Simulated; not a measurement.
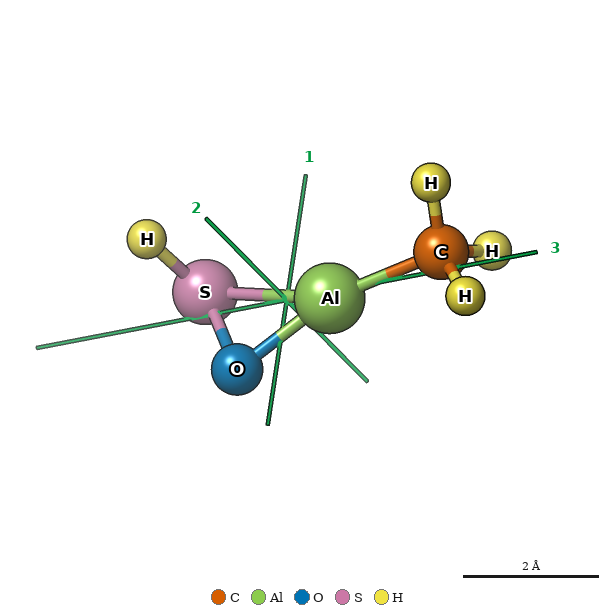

The three principal axes of inertia are drawn and numbered. Depth is shown by fading: the farther an atom, the more it takes the colour of the background. Charge +1, singlet. Computed geometry: PBE-D4/def2-SVP optimisation. No frequency run is at hand to confirm it as a minimum. Masses are those of the most abundant isotopes; constants are for the rigid equilibrium geometry.

Which line is the a axis (least moment of inertia), which b and which c?

a is line 3, b is line 1, c is line 2; the moments are 33.2, 212, 239 u Å².

Classify the rotor and give the rotational constants (MHz).

An asymmetric top (C1): A = 15208, B = 2381, C = 2118 MHz. Ray's parameter κ is −0.96, close to the prolate limit.

The run behind this (8 atoms in its input) took 15 s (wall time) on 2 threads of Arm Neoverse V1. The host was shared with other jobs. The program was a development build.
